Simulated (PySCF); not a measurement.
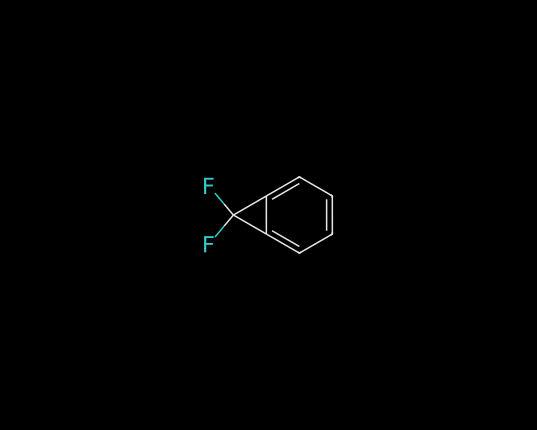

A structural formula.

> Give its SMILES.

FC1(F)c2ccccc21

> What is the molecular formula?

C7H4F2.

> An optimisation with GFN2-xTB gave a structure of which point group?

C2v.

More results for the same structure follow; atom numbers are the same in all pictures, views and colours differ. Computed geometry: GFN2-xTB optimisation. No frequency run is at hand to confirm it as a minimum.

### Geometry

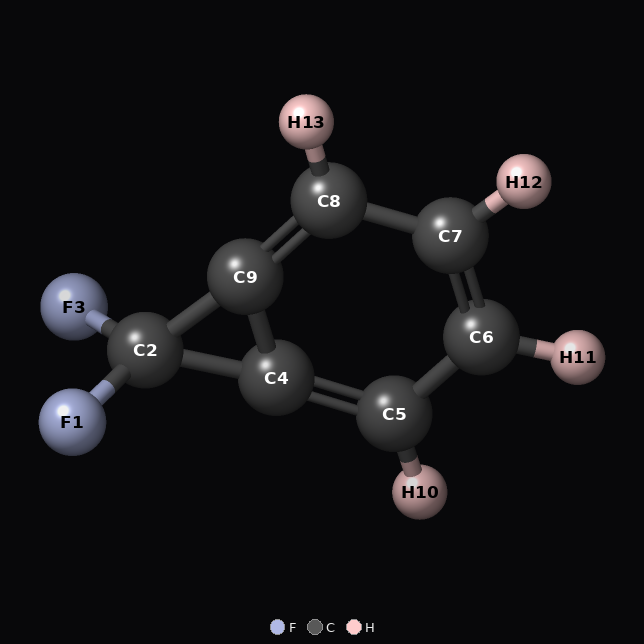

Atoms carry their numbers in the input. No frequency run is at hand to confirm it as a minimum.

Estimate the angles F1–C2–F3, F1–C2–C4, C4–C2–C9, C5–C6–C7, C7–C6–H11, C5–C6–H11, C4–C5–C6, C6–C5–H10, C4–C5–H10, C2–C4–C9, C2–C4–C5, C5–C4–C9.

| angle | degrees |
| --- | --- |
| F1–C2–F3 | 106.7 |
| F1–C2–C4 | 121.7 |
| C4–C2–C9 | 56.3 |
| C5–C6–C7 | 123.2 |
| C7–C6–H11 | 118.2 |
| C5–C6–H11 | 118.6 |
| C4–C5–C6 | 112.6 |
| C6–C5–H10 | 122.2 |
| C4–C5–H10 | 125.2 |
| C2–C4–C9 | 61.8 |
| C2–C4–C5 | 173.9 |
| C5–C4–C9 | 124.2 |

### Ring current

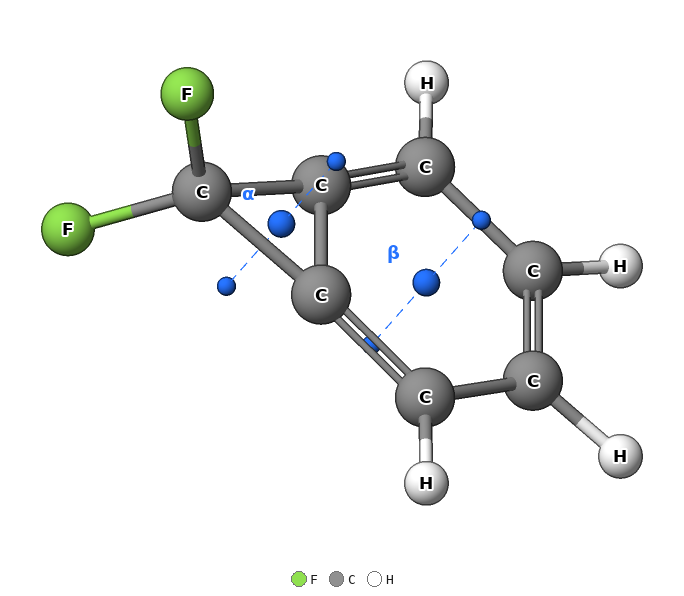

The small points mark where nucleus-independent chemical shifts (NICS) were computed: at the centre of each lettered ring and 1 Å above and below it. No frequency run is at hand to confirm it as a minimum. Level of theory: GIAO PBE0/pcSseg-1 NMR shielding, non-relativistic, gas phase (PySCF 2.14.0).

Give NICS(0), NICS(1) and the out-of-plane component NICS(1)zz for each ring (means of the two sides).

```csv
ring,members,NICS(0),NICS(1),NICS(1)zz
α,C3,−22.1,−9.5,−16.4
β,C6,−8.3,−11.8,−29.5
```

Values in ppm.

> What do the values say about the ring currents?

Ring β: diatropic, as in an aromatic ring. NICS is one index among several.

### Dipole moment

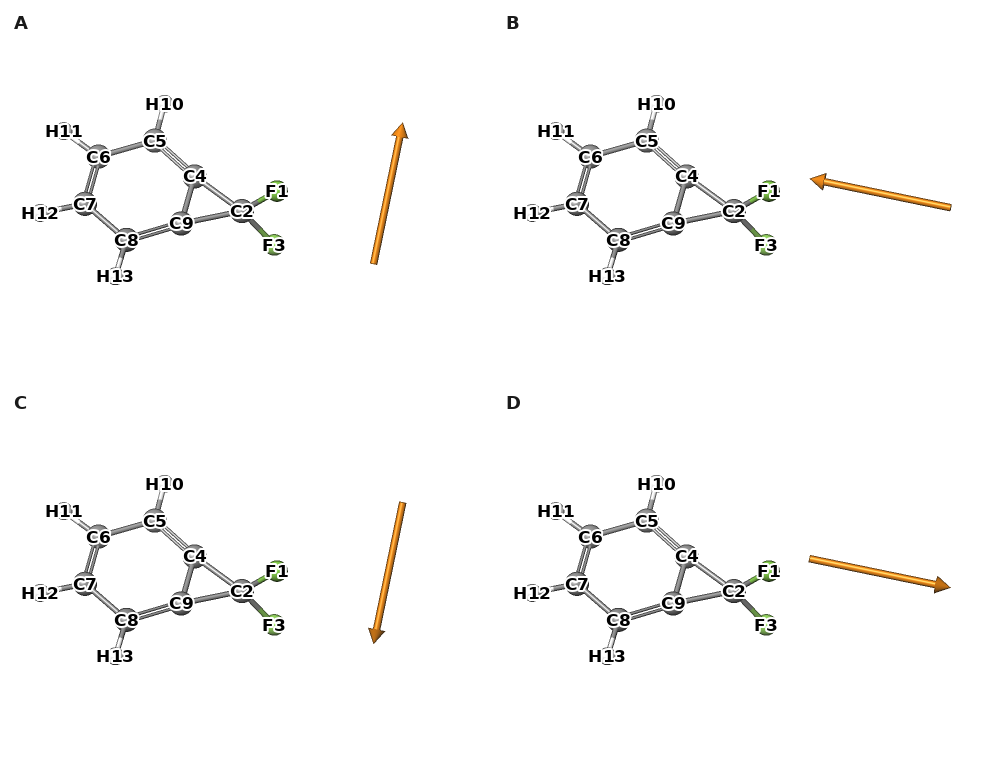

The same molecule four times, each with an arrow. No frequency run is at hand to confirm it as a minimum. Method: PBE0/def2-SVPD, gas phase (PySCF 2.14.0).

> Which arrow points along the dipole moment, from the negative to the positive end?

B. The dipole moment is 3.64 D; it points from the side of F1, F3 to the side of H11, H12 (the outermost atoms at the two ends).

### NMR shielding

The questions are on isotropic NMR shieldings of the C atoms. No frequency run is at hand to confirm it as a minimum. Method: GIAO PBE0/pcSseg-1 NMR shielding, non-relativistic, gas phase (PySCF 2.14.0).

List the isotropic NMR shieldings of the C atoms.

```csv
atom,σ (ppm)
C2,77.7
C4,48.2
C5,65.3
C6,47.4
C7,47.5
C8,65.3
C9,48.2
```

Wall-clock times with 13 atoms in the input: PBE0/pcSseg-1 NMR shielding, 22 s; TDDFT PBE0/def2-SVPD, 34 s. They ran on one thread of Intel Xeon Platinum 8488C. The times give a sense of scale, and aren't a controlled comparison. The hosts were shared with other jobs, which can slow a run.
